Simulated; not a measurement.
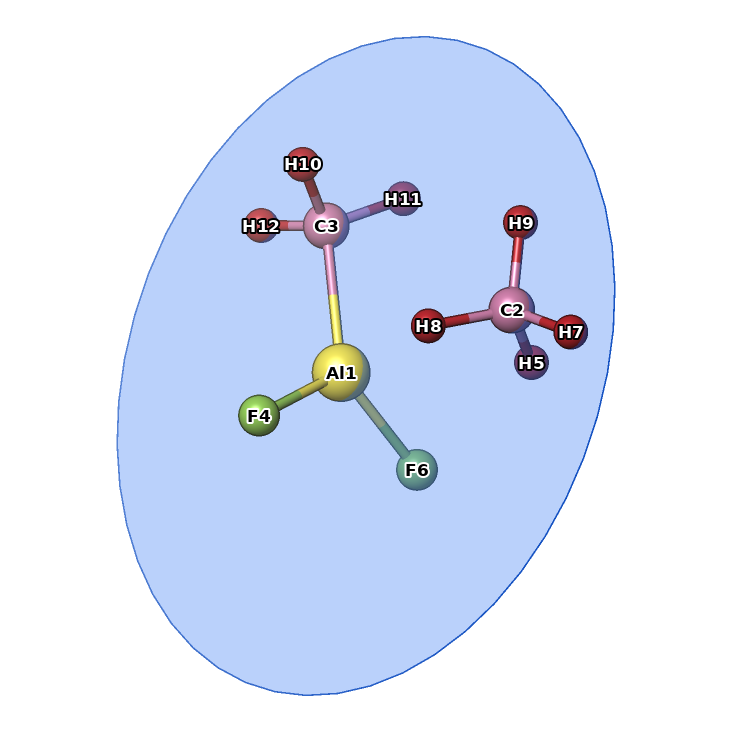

A disc through the centre of mass is drawn in. Distant atoms are faded towards the background colour. Computed geometry: PBE0-D4/def2-TZVP optimisation.

Is the plane of the disc a mirror plane of the structure?

Yes. The reflection leaves Al1, C2, C3, H7, H9, H12 in place and moves F4 ↔ F6; H5 ↔ H8; H10 ↔ H11. The point group is Cs.

Cost: the PBE0-D4/def2-TZVP run behind this (12 atoms in its input) needed 29 s of wall time on 8 threads of Arm Neoverse V1. The host was shared with other jobs. The program was a development build.
